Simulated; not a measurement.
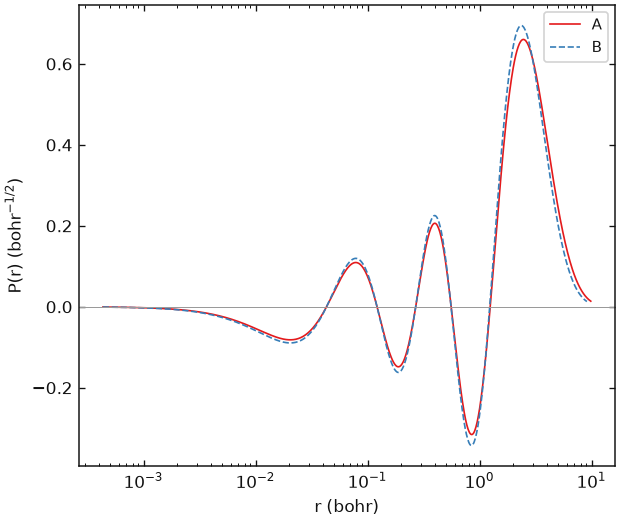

The neutral livermorium atom was computed in two configurations: [Rn] 5f14 6d10 7s1 7p5 (high spin); [Rn] 5f14 6d8 7s2 7p6 (high spin). Computed with the in-house radial solver: scalar-relativistic Kohn-Sham, PBE, spin-polarised, spherical densities, finite nucleus.

The plot shows P(r) = r R(r) of the 7p down orbital in both runs (large components where relativistic).

Which curve belongs to which run?

Answer. A is [Rn] 5f14 6d10 7s1 7p5 (high spin) (⟨r⟩ = 2.99 bohr, eigenvalue −5.44 eV); B is [Rn] 5f14 6d8 7s2 7p6 (high spin) (⟨r⟩ = 2.79 bohr, eigenvalue −6.86 eV). The orbital is smaller where the other electrons screen the nucleus less.

Of two timed runs behind this, the shorter took 0.43 s of wall time and the longer 0.47 s, on one thread (processor not recorded).
